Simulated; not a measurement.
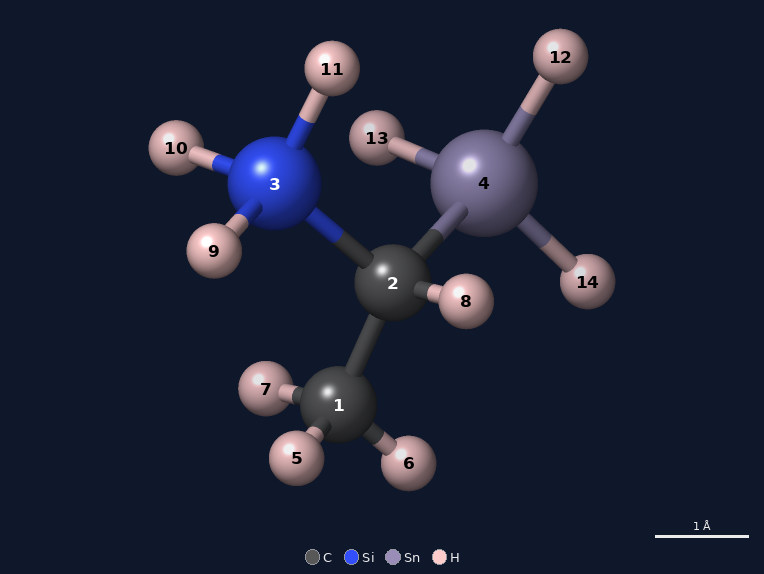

The view is orthographic, and the bar gives the scale. Computed geometry: PBE0-D4/def2-TZVP optimisation. No frequency run is at hand to confirm it as a minimum.

Give an XYZ file in the frame of the picture: x to the right, y up, z towards the viewer, origin at the mean of the atomic positions.

```xyz
14
C2H10SiSn
C   -0.34  -1.59  -0.13
C    0.25  -0.27   0.38
Si  -1.03   0.80   1.22
Sn   1.24   0.80  -1.21
H   -0.79  -2.17   0.68
H    0.42  -2.22  -0.60
H   -1.12  -1.41  -0.88
H    1.04  -0.47   1.11
H   -1.68   0.07   2.35
H   -2.09   1.19   0.25
H   -0.40   2.05   1.76
H    2.06   2.17  -0.61
H    0.08   1.30  -2.37
H    2.35  -0.26  -1.96
```

Cost: the PBE0-D4/def2-TZVP relaxation behind this (14 atoms in its input) needed 27 s on one NVIDIA H100 GPU, with 2 threads of AMD EPYC 7R13. The host and GPU were shared, and the program was a development build.
